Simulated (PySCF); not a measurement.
## Electronic structure of C$_{4}$H$_{7}$NO$_{2}$Si$_{2}$ in real space

```yaml
atoms:
  - { symbol: C, position_ang: [-1.2196, -1.3075, -1.5094] }
  - { symbol: C, position_ang: [-1.5850, -0.3504, -0.6693] }
  - { symbol: Si, position_ang: [-0.3878, 0.6408, 0.4092] }
  - { symbol: O, position_ang: [-0.9416, 2.1487, 0.6793] }
  - { symbol: C, position_ang: [-0.3968, -0.2208, 2.1319] }
  - { symbol: O, position_ang: [-0.7953, 0.3771, 3.1036] }
  - { symbol: Si, position_ang: [1.7266, 0.8863, -0.4959] }
  - { symbol: C, position_ang: [2.4395, -0.8298, -0.6990] }
  - { symbol: N, position_ang: [2.8484, -1.8940, -0.8211] }
  - { symbol: H, position_ang: [-0.1870, -1.5927, -1.6378] }
  - { symbol: H, position_ang: [-1.9333, -1.8537, -2.1063] }
  - { symbol: H, position_ang: [-2.6400, -0.1088, -0.5926] }
  - { symbol: H, position_ang: [-1.3823, 2.3607, 1.5014] }
  - { symbol: H, position_ang: [-0.0382, -1.2630, 2.2406] }
  - { symbol: H, position_ang: [2.7363, 1.5837, 0.3116] }
  - { symbol: H, position_ang: [1.7482, 1.4322, -1.8577] }
```

Geometry: GFN2-xTB.

Computed with PBE0/pcSseg-1, SCF density, gas phase, non-relativistic (PySCF 2.14.0).

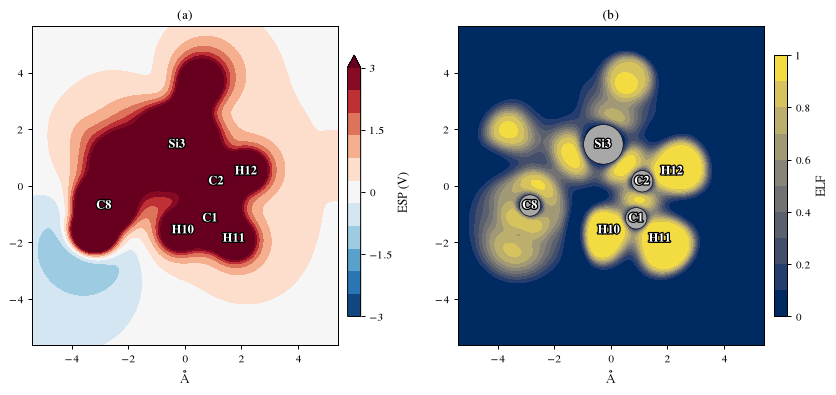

Figure 1. (a) molecular electrostatic potential; (b) ELF on the plane of atoms C2, C1 and H10. Grey discs cover the atomic cores in the ELF map.

Q: Describe what can be read from this map.

A:
- Atoms in the plane: C, Si and H.
- C–C (1.32 Å): the ELF peaks at about 0.90 between the atoms: a short, multiple covalent bond.
- C–Si (1.89 Å): the ELF peaks at about 0.95 between the atoms; localised, covalent bonding.
- The ELF also peaks beside N9, away from the bonds: lone-pair regions.
- In this plane, outside the dense part of the molecule, the potential is most negative (−1.4 V) near N9, which lies off the plane.

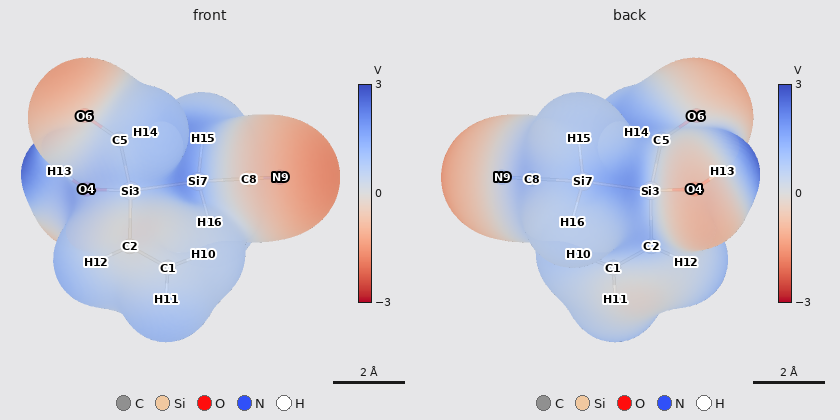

Figure 2. The electrostatic potential painted on the density surface at 0.002 e/bohr³, seen from the front and from behind; the colour scale runs from red (negative) to blue (positive).

Q: Where is the surface potential most negative and most positive?

A: The most negative region (about −1.6 V, or −37 kcal/mol for a unit charge) lies over N9, the most positive (about +2.4 V, or +55 kcal/mol for a unit charge) over H13. N9 is a likely acceptor of a hydrogen bond.

Q: How polar is the molecule by this calculation?

A: Its dipole moment is 2.64 D.

Cost: the PBE0/pcSseg-1 NMR shielding run behind this (16 atoms in its input) needed 54 s (wall time) on one thread of Arm Neoverse V1, with a peak memory of 0.91 GiB. The host was shared with other jobs, which can slow a run.
